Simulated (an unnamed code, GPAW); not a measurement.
# The basis that the transmission of a C chain with one Mg atom in line needs, part 3 of 3

Aim: T(E), conductance and thermopower of a C chain with one Mg atom in line, and what cheaper settings cost in accuracy.

GPAW 26.7.0 and the unnamed code; unnamed-code plane waves; Landauer transmission by layers, zero bias (the session's first sound run).

So far, transmission at the Fermi level (one spin): step 2 (plane-wave reference (PBE)) 0.0456; step 3 (GPAW, dzp, PBE, GPAW) 0.0850; step 4 (single-zeta polarised basis, PBE, GPAW) 0.0451; step 5 (GPAW, sz: basis = "sz(dzp)", PBE, GPAW) 0.0228; step 6 (LDA in the dzp basis: xc = "LDA") 0.0858. Also open channels of the lead at the Fermi level (one spin): 2 in steps 2, 3, 4, 5 and 6.

## Step 9: Mixing 0.02

Mixing changes the road to self-consistency, not its end. The mixing history changes the road to self-consistency, not its end.

This step: GPAW LCAO, PAW setups; Landauer transmission from Green's functions with principal layers (ASE), zero bias (GPAW 26.7.0).

File run.py:

```python
import json
import numpy as np
from ase import Atoms
from ase.transport.calculators import TransportCalculator
from gpaw import GPAW, FermiDirac
from gpaw.lcao.tools import get_lcao_hamiltonian
from scipy.linalg import eigh

# The junction with lead layers at both ends, along the third cell vector
device = Atoms(
    ['C', 'C', 'C', 'C', 'C', 'C', 'Mg', 'C', 'C', 'C', 'C', 'C', 'C'],
    positions=[
        [4.50000, 4.50000, 0.64000],
        [4.50000, 4.50000, 1.92000],
        [4.50000, 4.50000, 3.20000],
        [4.50000, 4.50000, 4.48000],
        [4.50000, 4.50000, 5.76000],
        [4.50000, 4.50000, 7.04000],
        [4.50000, 4.50000, 9.06840],
        [4.50000, 4.50000, 11.09680],
        [4.50000, 4.50000, 12.37680],
        [4.50000, 4.50000, 13.65680],
        [4.50000, 4.50000, 14.93680],
        [4.50000, 4.50000, 16.21680],
        [4.50000, 4.50000, 17.49680]],
    cell=[[9.0, 0.0, 0.0], [0.0, 9.0, 0.0], [0.0, 0.0, 18.1368]],
    pbc=True)

# One principal layer of the lead: the first 4 atoms of the device
lead = Atoms(
    ['C', 'C', 'C', 'C'],
    positions=[
        [4.50000, 4.50000, 0.64000],
        [4.50000, 4.50000, 1.92000],
        [4.50000, 4.50000, 3.20000],
        [4.50000, 4.50000, 4.48000]],
    cell=[[9.0, 0.0, 0.0], [0.0, 9.0, 0.0], [0.0, 0.0, 5.12]],
    pbc=True)

settings = dict(mode='lcao', basis='dzp', xc='PBE', h=0.2,
                occupations=FermiDirac(0.1), maxiter=250,
                mixer=dict(beta=0.02, nmaxold=5, weight=100.0),
                convergence=dict(density=0.0001))
energies = np.arange(-2, 2 + 1e-9, 0.05)
eta = 0.0001
n1, n2 = 1, 1
# k and -k transmit alike, so half of the mesh across the current serves
mesh = [(i, j) for i in range(n1) for j in range(n2) if (i, j) <= (-i % n1, -j % n2)]
weights = np.array([1 if (i, j) == (-i % n1, -j % n2) else 2 for i, j in mesh]) / (n1 * n2)

# [... helper functions left out ...]
fermi_lead = ground_state(lead, (1, 1, 22), 'lead.txt')
fermi_device = ground_state(device, (1, 1, 4), 'device.txt')
# [... loop over the mesh left out, but for ...]
        # Shift the lead onto the potential of the device's first layer
        shift = ((H[:, 0, 0] - H0[:, 0, 0]) / S0[0, 0]).real.mean()
# [...]
kT = 8.617333e-5 * 500
bias = [0.1, 0.2, 0.5, 1.0, 1.5, 2.0]
# [... integrals and printing left out ...]
```

Command:

```console
$ OMP_NUM_THREADS=1 OPENBLAS_NUM_THREADS=2 python run.py
```

The program printed:

```text
basis functions: device 175, principal layer 52
Fermi level: lead -4.2216 eV, device -3.7444 eV; lead shifted by -0.0362 eV
largest coupling past the next layer 1.03e-04 eV, largest misfit of the first layer 0.138 eV
  E-E_F (eV)   T (one spin)  channels
    -2.000    1.3460e-02    2.0000
    -1.950    1.4088e-02    2.0000
    -1.900    1.4751e-02    2.0000
    -1.850    1.5449e-02    2.0000
    -1.800    1.6185e-02    2.0000
    -1.750    1.6962e-02    2.0000
    -1.700    1.7781e-02    2.0000
    -1.650    1.8645e-02    2.0000
    -1.600    1.9556e-02    2.0000
    -1.550    2.0517e-02    2.0000
    -1.500    2.1529e-02    2.0000
    -1.450    2.2595e-02    2.0000
    -1.400    2.3718e-02    2.0000
    -1.350    2.4900e-02    2.0000
    -1.300    2.6143e-02    2.0000
    -1.250    2.7450e-02    2.0000
[...]
1.650    2.9402e-01    2.0000
     1.700    3.0726e-01    2.0000
     1.750    3.2134e-01    2.0000
     1.800    3.3633e-01    2.0000
     1.850    3.5230e-01    2.0000
     1.900    3.6932e-01    2.0000
     1.950    3.8747e-01    2.0000
     2.000    4.0684e-01    2.0000
conductance at 500 K: 0.08508 G0 a cell; thermopower -9.568 uV/K
current from the zero-bias T(E) at 0.1 V: 0.65931 uA
current from the zero-bias T(E) at 0.2 V: 1.3193 uA
current from the zero-bias T(E) at 0.5 V: 3.3102 uA
current from the zero-bias T(E) at 1.0 V: 6.7081 uA
current from the zero-bias T(E) at 1.5 V: 10.292 uA
current from the zero-bias T(E) at 2.0 V: 14.183 uA
```

Numbers from this step:

- conductance: 0.08508 G₀
- thermopower: -9.568 μV/K
- largest coupling past the next principal layer: 1.03e-4 eV
- largest misfit of the first principal layer: 0.1383 eV
- shift that aligns the lead: -0.03625 eV
- transmission at the Fermi level (one spin): 0.08498

One spin. Transmission, zone mean against energy, zero at the Fermi level:

```tsv
energy (eV)	transmission, zone mean
-2.000	0.0135
-1.500	0.0215
-1.000	0.0350
-0.500	0.0559
0.000	0.0850
0.500	0.123
1.000	0.176
1.500	0.259
2.000	0.407
```

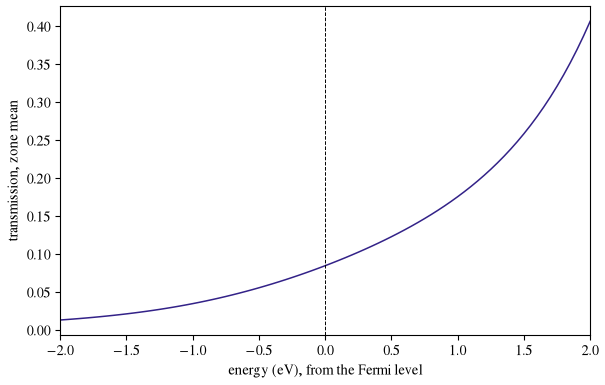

Transmission, zone mean against energy.

Crossings of the lead's bands, unfolded to its shortest repeat. The open channels, zone mean stays at 2 for energy from -2 to 2 eV.

Not self-consistent under bias; the bias window is split evenly. Table of current through one cell, from the zero-bias transmission by bias:

```tsv
bias (V)	current through one cell, from the zero-bias transmission (μA)
0.100	0.659
0.200	1.32
0.500	3.31
1.000	6.71
1.500	10.3
2.000	14.2
```

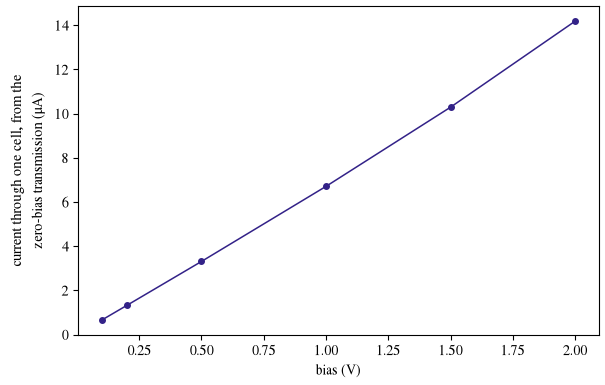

Current through one cell, from the zero-bias transmission against bias.

Table of transmission of the three most open eigenchannels by energy, zero at the Fermi level:

```tsv
energy (eV)	channel 1 = channel 2	channel 3
-2.0000	0.00673	0
-1.7500	0.00848	0
-1.5000	0.0108	0
-1.2500	0.0137	0
-1.0000	0.0175	0
-0.7500	0.0222	0
-0.5000	0.0279	0
-0.2500	0.0347	0
0.0000	0.0425	0
0.2500	0.0514	0
0.5000	0.0616	0
0.7500	0.0735	0
1.0000	0.0879	0
1.2500	0.106	0
1.5000	0.129	0
1.7500	0.161	0
2.0000	0.203	0
```

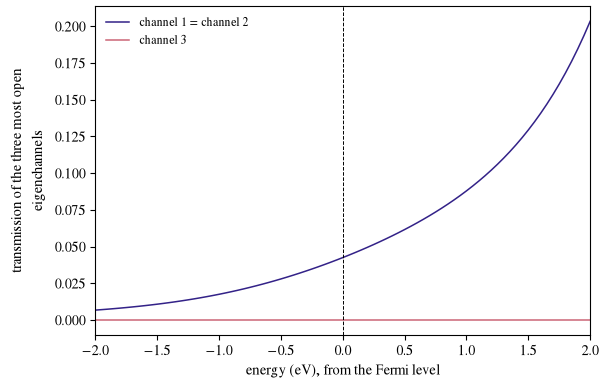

Transmission of the three most open eigenchannels, plotted against energy.

The conductance equals that of the dzp run to 0.2 %.

## Step 10: Another change of settings

A last run, with other settings again.

Edit run.py of step 9 so:

```diff
@@ -40,4 +40,4 @@
 settings = dict(mode='lcao', basis='dzp', xc='PBE', h=0.2,
-                occupations=FermiDirac(0.1), maxiter=250,
-                mixer=dict(beta=0.02, nmaxold=5, weight=100.0),
+                occupations=FermiDirac(0.1), maxiter=50,
+                mixer=dict(beta=0.7, nmaxold=1, weight=1.0),
                 convergence=dict(density=0.0001))
```

The program printed:

```text
gpaw.KohnShamConvergenceError
```

The run stopped without converging, so none of its numbers is a property of the system.

The fault put into the input: mixing far too strong, under a cap of 50 iterations, which ended the run (beta = 0.7, nmaxold = 1 and weight = 1.0).

## Step 11: Summary of results

```yaml
conductance: 0.0851 G₀
transmission_at_the_fermi_level_mean_of_the_spins: 0.0850
thermopower: -9.57 μV/K
open_channels_of_the_lead_there: 2
```

**Reading.** In the dzp basis the junction conducts 0.0851 G₀ at 500 K, with T = 0.0850 a spin at the Fermi level; no smaller basis tried comes within 10 % of that conductance. Plane waves (PBE) give T = 0.0456 there. The scatterer reflects about 96 % of the incoming channels at the Fermi level. At the Fermi level two eigenchannels carry the current (0.042 and 0.042). The negative thermopower says that the thermally weighted transmission is larger above the Fermi level, as for electron-like transport. Measured against the first run (pw-pbe), the nearest curve is that of szp (r.m.s. 0.018) and the farthest that of dzp-LDA (0.063). The geometry was built from estimated bond lengths and not relaxed, so the numbers describe this model structure. An evenly spaced straight chain is an idealisation: free chains tend to dimerise, zigzag or, where a band edge lies near the Fermi level, turn magnetic. The currents use the zero-bias T(E) throughout, which holds only while the bias is small against the distance to the nearest feature.

[Logs are printed without paths, hosts, clocks, repeated set-up lines and the standing remarks that a program may print on its own settings, such as how far it seeks lower states.]

[Hosts, paths, dates, database ids (printed as entryN), source tags and the programs' standing remarks are cut or masked in the printed files.]
